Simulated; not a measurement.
# H5OSbSi: rigid scan of one bond length

How does the energy of H5OSbSi change as one bond is stretched? The task is a rigid scan of one bond length, for H5OSbSi.

Program: the Python package of the program. Level of theory: PBE/def2-SVP. These are calculated values, not measurements.

### 1 The structure

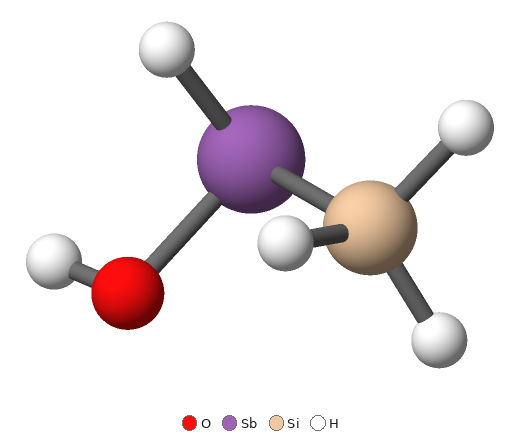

The structure that the script starts from, seen from a chosen angle (oxygen red, antimony purple, silicon light orange, hydrogen white).

The script holds or builds the structure itself.

### 2 The code

Contents of h5osbsi_scan.py:

```python
'''Potential curve of H5OSbSi along one bond.'''

import dft as az
import matplotlib.pyplot as plt
import numpy as np

GEOMETRY = '''
O    -1.78050    0.24340   -0.86000
Sb    0.12650    0.44370   -1.35710
Si    0.78210   -0.75990    0.73170
H    -2.20730    0.96430   -1.45260
H     0.26530    2.00270   -0.57550
H     0.07130   -0.19450    1.88690
H     2.28450   -0.58020    0.96970
H     0.55040   -2.17660    0.60110
'''

geometry = az.Crystal.molecule()
for line in GEOMETRY.strip().splitlines():
    symbol, *xyz = line.split()
    geometry = geometry.atom(symbol, [float(v) for v in xyz])

symbols = [site.symbol for site in geometry.cartesian_sites]
start = np.array([site.position_ang for site in geometry.cartesian_sites])
axis = (start[3] - start[0]) / np.linalg.norm(start[3] - start[0])
moving = [3]
lengths, energies = [0.903, 0.944, 0.985, 1.026, 1.067, 1.108, 1.149, 1.211], []
for length in lengths:
    xyz = start.copy()
    xyz[moving] += (length - np.linalg.norm(start[3] - start[0])) * axis
    point = az.Crystal.molecule()
    for symbol, place in zip(symbols, xyz):
        point = point.atom(symbol, place.tolist())
    calculation = (
        point.calculation()
        .basis(gaussian='def2-SVP')
        .functional('PBE')
    )
    rep = calculation.run(threads=1, pin='off').report
    energies.append(rep['free_energy_ev'])
    print(f'r = {length:6.3f} A  E = {energies[-1]:.5f} eV  <S^2> = {abs(rep["mean_field"]["state"]["spin_squared"]):.3f}')

# quartic fit about the minimum
fit = np.polynomial.Polynomial.fit(lengths, np.array(energies) - min(energies), 4).convert()
roots = [r.real for r in fit.deriv().roots() if abs(r.imag) < 1e-9 and fit.deriv(2)(r.real) > 0]
r_e = min(roots, key=lambda r: abs(r - lengths[int(np.argmin(energies))]))
print(f'minimum of the fit at {r_e:.4f} A, force constant {fit.deriv(2)(r_e):.2f} eV/A^2')
plt.figure(figsize=(4.5, 3))
plt.plot(lengths, np.array(energies) - min(energies), 'o-')
plt.xlabel('bond length (A)')
plt.ylabel('E - E(min) (eV)')
plt.tight_layout()
plt.savefig('scan.png', dpi=100)
```

### 3 What the engine is handed

The engine receives this input (first run):

```yaml
crystal:
  periodic: [false, false, false]
  atoms:
    - { symbol: O, position_ang: [-1.7805, 0.2434, -0.86] }
    - { symbol: Sb, position_ang: [0.1265, 0.4437, -1.3571] }
    - { symbol: Si, position_ang: [0.7821, -0.7599, 0.7317] }
    - { symbol: H, position_ang: [-2.1560708077585646, 0.8777697172285592, -1.3814696829375004] }
    - { symbol: H, position_ang: [0.2653, 2.0027, -0.5755] }
    - { symbol: H, position_ang: [0.0713, -0.1945, 1.8869] }
    - { symbol: H, position_ang: [2.2845, -0.5802, 0.9697] }
    - { symbol: H, position_ang: [0.5504, -2.1766, 0.6011] }
basis:
  gaussian:
    orbitals: def2-SVP
hamiltonian:
  xc: pbe
```

### 4 The run

Command:

```bash
$ python h5osbsi_scan.py
```

Output:

```text
r =  0.903 A  E = -16532.21587 eV  <S^2> = 0.000
r =  0.944 A  E = -16532.34596 eV  <S^2> = 0.000
r =  0.985 A  E = -16532.37469 eV  <S^2> = 0.000
r =  1.026 A  E = -16532.32726 eV  <S^2> = 0.000
r =  1.067 A  E = -16532.22307 eV  <S^2> = 0.000
r =  1.108 A  E = -16532.07711 eV  <S^2> = 0.000
r =  1.149 A  E = -16531.90095 eV  <S^2> = 0.000
r =  1.211 A  E = -16531.59654 eV  <S^2> = 0.000
minimum of the fit at 0.9784 A, force constant 47.59 eV/A^2
```

Run time: 14 s. Hardware: 1 thread of Arm Neoverse V2, shared host; peak memory 0.22 GiB.

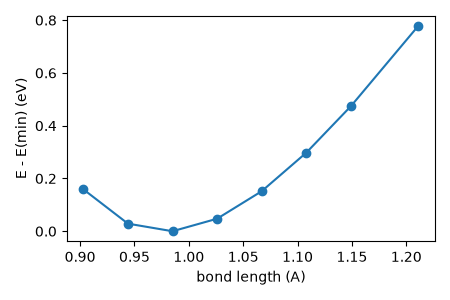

The script's own figure, scan.png.

### 5 Inputs of later runs

The engine's inputs for some of the other runs:

Run 3, against run 1:

```diff
@@ -7 +7 @@
-    - { symbol: H, position_ang: [-2.1560708077585646, 0.8777697172285592, -1.3814696829375004] }
+    - { symbol: H, position_ang: [-2.190175798053362, 0.9353758266557374, -1.4288235190403522] }
```

Run 5, against run 1:

```diff
@@ -7 +7 @@
-    - { symbol: H, position_ang: [-2.1560708077585646, 0.8777697172285592, -1.3814696829375004] }
+    - { symbol: H, position_ang: [-2.22428078834816, 0.9929819360829154, -1.4761773551432038] }
```

Run 6, against run 1:

```diff
@@ -7 +7 @@
-    - { symbol: H, position_ang: [-2.1560708077585646, 0.8777697172285592, -1.3814696829375004] }
+    - { symbol: H, position_ang: [-2.2413332834955586, 1.0217849907965046, -1.4998542731946296] }
```

### 6 Run by run

One row for each of the 8 runs:

| run | distance (Å) | energy from run 3 (eV) | SCF cycles | CPU time (s) |
| --- | --- | --- | --- | --- |
| 1 | 0.90 | 0.1588 | 18 | 1.7 |
| 2 | 0.94 | 0.0287 | 18 | 1.6 |
| 3 | 0.98 | 0.0000 | 18 | 1.6 |
| 4 | 1.03 | 0.0474 | 18 | 1.6 |
| 5 | 1.07 | 0.1516 | 18 | 1.6 |
| 6 | 1.11 | 0.2976 | 18 | 1.7 |
| 7 | 1.15 | 0.4737 | 18 | 1.7 |
| 8 | 1.21 | 0.7781 | 18 | 1.6 |

### 7 What came out

| quantity | value |
| --- | --- |
| bond length at the fit's minimum | 0.9784 Å |
| runs compared | 8 |
| range of energy | 0.778 eV |
| lowest point, distance (Å) | 0.98 |

In words: The curve has its lowest point inside the range, at 0.98. The ends stand 0.159 and 0.778 eV above it. The distance scanned is the script's pair 0, 3. Reading the output:
- The rest of the molecule is held rigid at a force-field or estimated start geometry, and the basis set is modest; single-reference methods fail as a bond breaks.
- def2 sets replace the cores of elements past krypton by effective core potentials.
- The orbitals are restricted, so S² is zero by construction.
